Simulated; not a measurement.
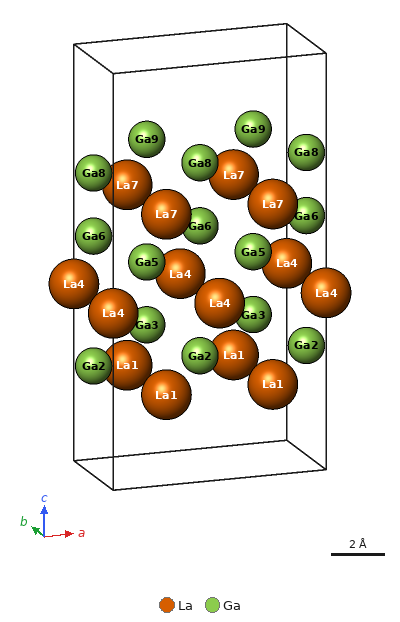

Fig. 1: The structure (spheres-only view of the 2 × 1 repeat of the cell, with the vacuum cut short, seen slightly off an axis; atoms are numbered from 1 in the order of the input).

## Single-point calculation of LaGa₂

System: LaGa₂ (slab, 9 atoms in the cell).
Method: DFT, PBE-sol, plane waves, PAW.

Input
```yaml
crystal:
  lattice:
    - [4.3323827518, 0.0, 0.0]
    - [0.0, 4.4600118789, 0.0]
    - [0.0, 0.0, 25.005209392]
  atoms:
    - { symbol: La, position: [0.5, 0.0, 0.3124512772] }
    - { symbol: Ga, position: [0.0, 0.5, 0.3428622346] }
    - { symbol: Ga, position: [0.5, 0.5, 0.4002436965] }
    - { symbol: La, position: [0.0, 0.0, 0.4499975981] }
    - { symbol: Ga, position: [0.5, 0.5, 0.5002125218] }
    - { symbol: Ga, position: [0.0, 0.5, 0.5495193932] }
    - { symbol: La, position: [0.5, 0.0, 0.5994847213] }
    - { symbol: Ga, position: [0.0, 0.5, 0.64991086] }
    - { symbol: Ga, position: [0.5, 0.5, 0.6953176973] }
basis:
  ecutwfc: 420
kpoints:
  mp_grid: { grid: [8, 8, 1] }
hamiltonian:
  xc: PBE-sol
scf:
  occupations: { method: gaussian, width: 0.1 }
  max_iter: 75
output:
  forces: true
  eigenvalues: true
efield:
  axis: 3
  dipole_correction: true
  ramp_width: 0.04
```

Run on 4 threads of Arm Neoverse V1, 24 GiB of memory available, shared host.

Launch command:
```bash
dft run input.yaml --threads 4 --pin off --max-ram 10240MiB --backend cpu --events-out ev --progress --plain --runs-dir out
```

Output
```
Error: YAML parse error: error: line 21 column 7: hamiltonian.xc: unknown variant `PBE-sol`, expected one of `lda`, `lda-pw`, `pw92`, `pbe`, `pbesol`, `rpbe`, `revpbe`, `blyp`, `pbe0`, `revpbe0`, `b3lyp`, `b3lyp5`, `hse06`, `wpbeh`, `hiss`, `lc_wpbe`, `cam_b3lyp`, `hf`, `r2scan`, `r2scanh`, `r2scan0`, `r2scan50`
  --> <input>:21:7
   |
19 |   mp_grid: { grid: [8, 8, 1] }
20 | hamiltonian:
21 |   xc: PBE-sol
   |       ^ hamiltonian.xc: unknown variant `PBE-sol`, expected one of `lda`, `lda-pw`, `pw92`, `pbe`, `pbesol`, `rpbe`, `revpbe`, `blyp`, `pbe0`, `revpbe0`, `b3lyp`, `b3lyp5`, `hse06`, `wpbeh`, `hiss`, `lc_wpbe`, `cam_b3lyp`, `hf`, `r2scan`, `r2scanh`, `r2scan0`, `r2scan50`
22 | scf:
23 |   occupations: { method: gaussian, width: 0.1 }
   |
```

Outcome

- outcome: refused by the program

This input holds a deliberate fault: an unknown functional (`hamiltonian.xc`). The program refused the input: “YAML parse error: error: line 21 column 7: hamiltonian.xc: unknown variant `PBE-sol`, expected one of `lda`, `lda-pw`, `pw92`, `pbe`, `pbesol`, `rpbe`, `revpbe`, `blyp`, `pbe0`, `revpbe0`, `b3lyp`, `b3lyp5`, `hse06`, `wpbeh`, `hiss`, `lc_wpbe`, `cam_b3lyp`, `hf`, `r2scan`, `r2scanh`, `r2scan0`, `r2scan50` …”

Cost: the run behind this (9 atoms in its input) lasted 0.02 s of wall time on 4 threads of Arm Neoverse V1. The machine was shared, so the time is rough. The program was a development build.
